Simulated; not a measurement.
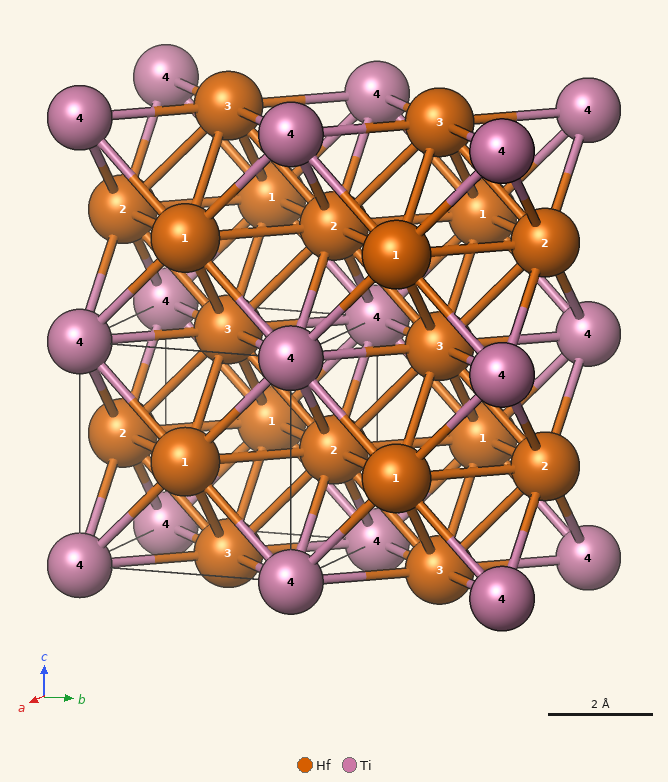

Fig. 1: The input geometry (ball-and-stick view of the cell of the calculation, repeated 1 × 2 × 2, seen slightly off an axis; atoms are numbered from 1 in the order of the input).

## Single-point calculation, with input and output: Hf3Ti

- system: Hf3Ti (Pm-3m, 4 atoms in the cell)
- method: DFT, scan0x, plane waves, PAW

The structure was made by swapping elements on the sites of another compound; it need not be a known phase.

The input:
```yaml
crystal:
  lattice:
    - [4.3986832695, 0.0, 0.0]
    - [0.0, 4.3986832695, 0.0]
    - [0.0, 0.0, 4.3986832695]
  atoms:
    - { symbol: Hf, position: [0.0, 0.5, 0.5] }
    - { symbol: Hf, position: [0.5, 0.0, 0.5] }
    - { symbol: Hf, position: [0.5, 0.5, 0.0] }
    - { symbol: Ti, position: [0.0, 0.0, 0.0] }
basis:
  ecutwfc: 420
kpoints:
  mp_grid: { grid: [10, 10, 10] }
hamiltonian:
  xc: scan0x
scf:
  occupations: { method: gaussian, width: 0.1 }
  max_iter: 75
output:
  forces: true
  eigenvalues: true
  stress: true
```

Run on 1 thread of Intel Xeon (Granite Rapids), 192 GiB of memory available, shared host.

Run as:
```bash
dft run input.yaml --threads 1 --pin off --max-ram 2560MiB --backend cpu --events-out ev --progress --plain --runs-dir out
```

What the program printed:
```
Error: YAML parse error: error: line 16 column 7: hamiltonian.xc: unknown variant `scan0x`, expected one of `lda`, `lda-pw`, `pw92`, `pbe`, `pbesol`, `rpbe`, `revpbe`, `blyp`, `pbe0`, `revpbe0`, `b3lyp`, `b3lyp5`, `hse06`, `wpbeh`, `hiss`, `lc_wpbe`, `cam_b3lyp`, `hf`, `r2scan`, `r2scanh`, `r2scan0`, `r2scan50`
  --> <input>:16:7
   |
14 |   mp_grid: { grid: [10, 10, 10] }
15 | hamiltonian:
16 |   xc: scan0x
   |       ^ hamiltonian.xc: unknown variant `scan0x`, expected one of `lda`, `lda-pw`, `pw92`, `pbe`, `pbesol`, `rpbe`, `revpbe`, `blyp`, `pbe0`, `revpbe0`, `b3lyp`, `b3lyp5`, `hse06`, `wpbeh`, `hiss`, `lc_wpbe`, `cam_b3lyp`, `hf`, `r2scan`, `r2scanh`, `r2scan0`, `r2scan50`
17 | scf:
18 |   occupations: { method: gaussian, width: 0.1 }
   |
```

Outcome:

| quantity | value |
| --- | --- |
| outcome | refused by the program |
| space group (tolerance 0.01 Å) | Pm-3m (221) |

Diagnosis:

The input was spoiled on purpose: an unknown functional (`hamiltonian.xc`). The program refused the input: “YAML parse error: error: line 16 column 7: hamiltonian.xc: unknown variant `scan0x`, expected one of `lda`, `lda-pw`, `pw92`, `pbe`, `pbesol`, `rpbe`, `revpbe`, `blyp`, `pbe0`, `revpbe0`, `b3lyp`, `b3lyp5`, `hse06`, `wpbeh`, `hiss`, `lc_wpbe`, `cam_b3lyp`, `hf`, `r2scan`, `r2scanh`, `r2scan0`, `r2scan50` …”

The run behind this (4 atoms in its input) lasted 0.02 s of wall time on one thread of Intel Xeon 6975P-C (Granite Rapids). The machine was shared with other jobs. The program was a development build.
